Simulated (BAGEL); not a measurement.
# CuH2N (SMILES [NH2][Cu]): HF/aug-cc-pVDZ (density fitting with qzvpp-jkfit)

Aim: the vertical singlet–triplet gap of CuH2N at HF/aug-cc-pVDZ (density fitting with qzvpp-jkfit), from 2 runs. 

The calculation is run with BAGEL 1.2.2.

## 1. The structure to begin with

CuH2N: 4 atoms, total charge 0, spin state singlet. SMILES: `[NH2][Cu]`. The shape is that of a PBE0-D4/def2-TZVP optimisation.

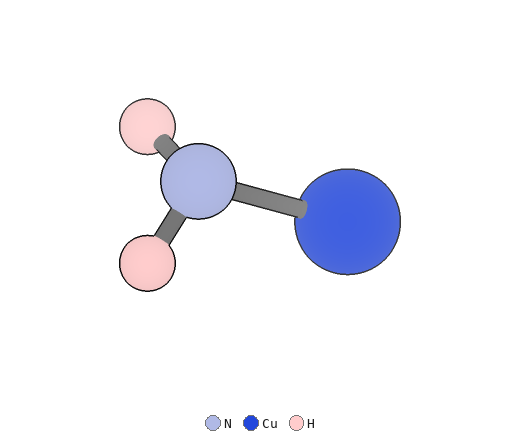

The structure, seen from a chosen angle (nitrogen light blue, copper blue, hydrogen pink).

## 2. The energy at HF/aug-cc-pVDZ (density fitting with qzvpp-jkfit)

The input, job.json:

```json
{ "bagel": [

{
  "title": "molecule",
  "basis": "aug-cc-pvdz.json",
  "df_basis": "qzvpp-jkfit",
  "angstrom": true,
  "geometry": [
    { "atom": "N", "xyz": [      -0.277300,       0.250900,       0.117500 ] },
    { "atom": "Cu", "xyz": [       1.383600,      -0.301600,       0.652600 ] },
    { "atom": "H", "xyz": [      -0.862400,      -0.581500,       0.055500 ] },
    { "atom": "H", "xyz": [      -0.188400,       0.571900,      -0.845900 ] }
  ]
},

{ "title": "hf" },

{ "title": "print", "file": "orbitals.molden", "orbitals": true }

]}
```

The basis set aug-cc-pVDZ is read from a file made from the Basis Set Exchange's data (not shown).

Started as:

```sh
$ BAGEL_NUM_THREADS=1 BAGEL job.json > job.out
```

What it wrote:

```text
* using 1 threads per process

  ===============================================================
  ===============================================================

  *** Geometry ***

  { "atom" : "N", "xyz" : [     -0.524021,      0.474132,      0.222043 ] },
  { "atom" : "Cu", "xyz" : [      2.614625,     -0.569941,      1.233235 ] },
  { "atom" : "H", "xyz" : [     -1.629700,     -1.098876,      0.104880 ] },
  { "atom" : "H", "xyz" : [     -0.356024,      1.080734,     -1.598519 ] },

  Number of auxiliary basis functions:      377

  Since a DF basis is specified, we compute 2- and 3-index integrals:
    o Being stored without compression. Storage requirement is 0.030 GB

  Number of basis functions:      100
  Number of electrons      :       38

    * METHOD: MOLECULE                             0.39

  *** RHF ***

  === Nuclear Repulsion ===
    79.3977253236

      * DIIS with orbital gradients will be used.

  === RHF iteration (aug-cc-pvdz.json) ===
      0      -1693.83806455          0.04108630           0.06
      1      -1690.06497919          0.13106497           0.06
      2      -1694.50126198          0.01249719           0.06
      3      -1694.55484465          0.00433969           0.06
      4      -1694.56174318          0.00089230           0.06
      5      -1694.56237719          0.00036164           0.07
      6      -1694.56253552          0.00011969           0.08
      7      -1694.56255865          0.00004330           0.08
      8      -1694.56256234          0.00001586           0.08
      9      -1694.56256283          0.00000894           0.06
     10      -1694.56256304          0.00000574           0.06
     11      -1694.56256312          0.00000217           0.06
     12      -1694.56256313          0.00000109           0.07
     13      -1694.56256313          0.00000043           0.06
     14      -1694.56256313          0.00000019           0.06
     15      -1694.56256313          0.00000007           0.06
     16      -1694.56256313          0.00000005           0.06
     17      -1694.56256313          0.00000003           0.06
     18      -1694.56256313          0.00000002           0.06
     19      -1694.56256313          0.00000001           0.06
    * SCF iteration converged.

    * Permanent dipole moment:
           (   -1.654262,     0.792784,    -0.222708) a.u.

    * METHOD: HF                                   1.71

    * METHOD: PRINT                                0.02

  ===============================================================
```

Run time: 2.4 s. Hardware: 1 thread of Intel Xeon Platinum 8259CL at 2.50GHz (Skylake/Cascade Lake), shared host; peak memory 0.11 GiB.

## 3. The triplet, same level

The input, hf.json:

```json
{ "bagel" : [

{
  "title" : "molecule",
  "basis" : "aug-cc-pvdz.json",
  "df_basis" : "qzvpp-jkfit",
  "angstrom" : "true",
  "geometry" : [
    { "atom" : "N", "xyz" : [      -0.277300,       0.250900,       0.117500 ] },
    { "atom" : "Cu", "xyz" : [       1.383600,      -0.301600,       0.652600 ] },
    { "atom" : "H", "xyz" : [      -0.862400,      -0.581500,       0.055500 ] },
    { "atom" : "H", "xyz" : [      -0.188400,       0.571900,      -0.845900 ] }
  ]
},

{ "title" : "uhf", "nopen" : 2 },

{ "title" : "print", "file" : "orbitals.molden", "orbitals" : "true" }

]}
```

The basis set aug-cc-pVDZ is read from a file made from the Basis Set Exchange's data (not shown).

Started as:

```sh
$ BAGEL_NUM_THREADS=1 BAGEL hf.json > hf.out
```

What it wrote:

```text
* using 1 threads per process

  ===============================================================
  ===============================================================

  *** Geometry ***

  { "atom" : "N", "xyz" : [     -0.524021,      0.474132,      0.222043 ] },
  { "atom" : "Cu", "xyz" : [      2.614625,     -0.569941,      1.233235 ] },
  { "atom" : "H", "xyz" : [     -1.629700,     -1.098876,      0.104880 ] },
  { "atom" : "H", "xyz" : [     -0.356024,      1.080734,     -1.598519 ] },

  Number of auxiliary basis functions:      377

  Since a DF basis is specified, we compute 2- and 3-index integrals:
    o Being stored without compression. Storage requirement is 0.030 GB

  Number of basis functions:      100
  Number of electrons      :       38

    * METHOD: MOLECULE                             0.34

  *** Open-shell HF ***

  === Nuclear Repulsion ===
    79.3977253236

      * DIIS with orbital gradients will be used.

  === UHF iteration (aug-cc-pvdz.json) ===
      0      -1693.88181561          0.07352420           0.12
      1      -1666.61880779          0.34271572           0.12
      2      -1658.60974827          0.30798242           0.12
      3      -1681.43214408          0.26294035           0.13
      4      -1694.31784323          0.04059991           0.12
      5      -1694.52598416          0.01016609           0.12
      6      -1694.54094674          0.00484787           0.12
      7      -1694.54473176          0.00269536           0.12
      8      -1694.54600813          0.00057359           0.12
      9      -1694.54618691          0.00024316           0.12
     10      -1694.54625865          0.00018117           0.12
     11      -1694.54633199          0.00015611           0.12
     12      -1694.54640139          0.00015209           0.13
     13      -1694.54647949          0.00015128           0.12
     14      -1694.54657770          0.00015080           0.12
     15      -1694.54667342          0.00015021           0.13
[... 33 lines of this table left out ...]
     49      -1694.55055993          0.00000001           0.13
     50      -1694.55055993          0.00000001           0.12
     51      -1694.55055993          0.00000001           0.12
     52      -1694.55055993          0.00000001           0.12
     53      -1694.55055993          0.00000001           0.12
     54      -1694.55055993          0.00000001           0.12
     55      -1694.55055993          0.00000001           0.12
     56      -1694.55055993          0.00000001           0.16
    * SCF iteration converged.

    * S^2 (UHF) is 2.0059

    * Permanent dipole moment:
           (   -0.334998,     0.409639,     0.273663) a.u.

    * METHOD: UHF                                  7.57

    * METHOD: PRINT                                0.03

  ===============================================================
```

Wall time 8.4 s (1 thread of Intel Xeon Platinum 8259CL at 2.50GHz (Skylake/Cascade Lake), shared host); peak memory 0.11 GiB.

## 4. Outcome

At HF/aug-cc-pVDZ (density fitting with qzvpp-jkfit):

| quantity | value |
| --- | --- |
| singlet: total energy | -1694.56256 Eh |
| singlet: dipole moment | 4.70 D |
| singlet: HOMO energy | -8.72 eV |
| singlet: LUMO energy | -0.08 eV |
| singlet: HOMO–LUMO gap | 8.63 eV |
| triplet: total energy | -1694.55056 Eh |
| triplet: dipole moment | 1.51 D |
| triplet: ⟨S²⟩ | 2.006 |
| vertical energy of the triplet above the singlet | 0.327 eV |

In words: At this shape the triplet lies 0.33 eV (31.5 kJ/mol) above the singlet.
